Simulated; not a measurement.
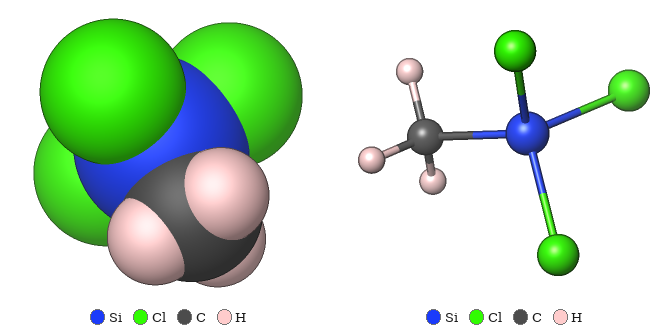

Both panels show the same species.

The geometry was computed by an optimisation with PBE0-D4/def2-TZVP.

What is the molecular formula?

CH₃Cl₃Si, 8 atoms: 1 carbon, 3 hydrogen, 3 chlorine and 1 silicon.

How many atoms are distinct by symmetry?

4: 1 Si, 3 Cl, 1 C, 3 H.

The parts below concern this one geometry. Atoms keep their numbers from picture to picture.

Shape

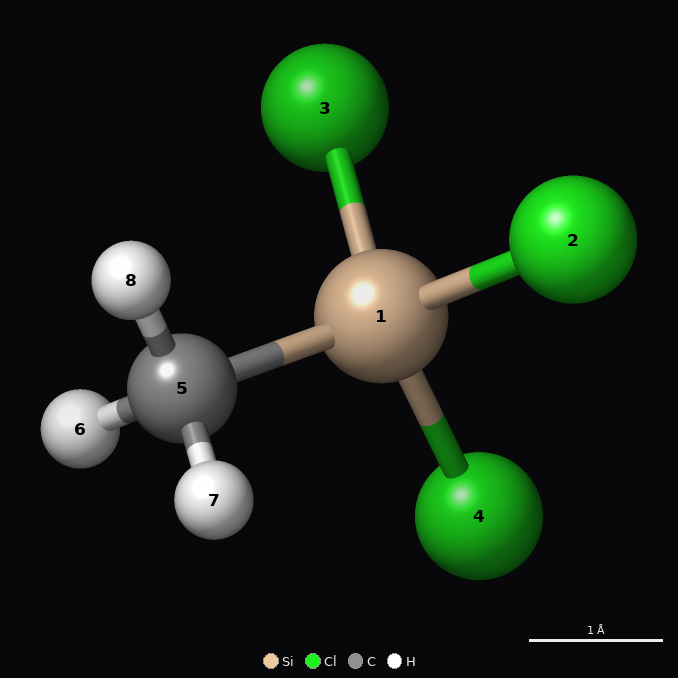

Atoms carry their numbers in the input.

Estimate the angles Cl2–Si1–Cl3, Cl2–Si1–C5, Si1–C5–H6, H6–C5–H7.

| angle | degrees |
| --- | --- |
| Cl2–Si1–Cl3 | 108.3 |
| Cl2–Si1–C5 | 110.7 |
| Si1–C5–H6 | 110.0 |
| H6–C5–H7 | 109.0 |

Charges

The questions are on Mulliken charges. Properties computed with RKS PBE0-D4/def2-TZVP.

List the Mulliken charges.

```
atom  value (e)
 Si1       0.62
 Cl2      −0.20
 Cl3      −0.20
 Cl4      −0.20
  C5      −0.48
  H6       0.16
  H7       0.16
  H8       0.16
```

Vibrations

Harmonic vibrations computed with RKS PBE0-D4/def2-TZVP at a stationary point of the same level.

List the wavenumbers.

18 modes: 153, 153, 165, 216, 216, 232, 451, 583, 584, 765, 811, 811, 1282, 1439, 1439, 3060, 3155, 3155 cm⁻¹.

Electronic properties

Properties computed with RKS PBE0-D4/def2-TZVP.

What does the calculation give?

- dipole moment: 1.96 D
- dispersion correction: −23.7 kJ/mol

Mulliken values depend strongly on the basis set and can even reverse the polarity of a bond.

Wall times with 8 atoms in the input: PBE0-D4/def2-TZVP relaxation, 26 s; PBE0-D4/def2-TZVP vibrational analysis, 3.5 min. They ran on 8 threads of AMD EPYC. Launch command: `dft run in.yaml --threads 8 --pin off --events-out ev --progress --plain --max-ram 19148MiB`. Each time covers all that its run computed. The hosts were shared, so the times are rough. The program was a development build.
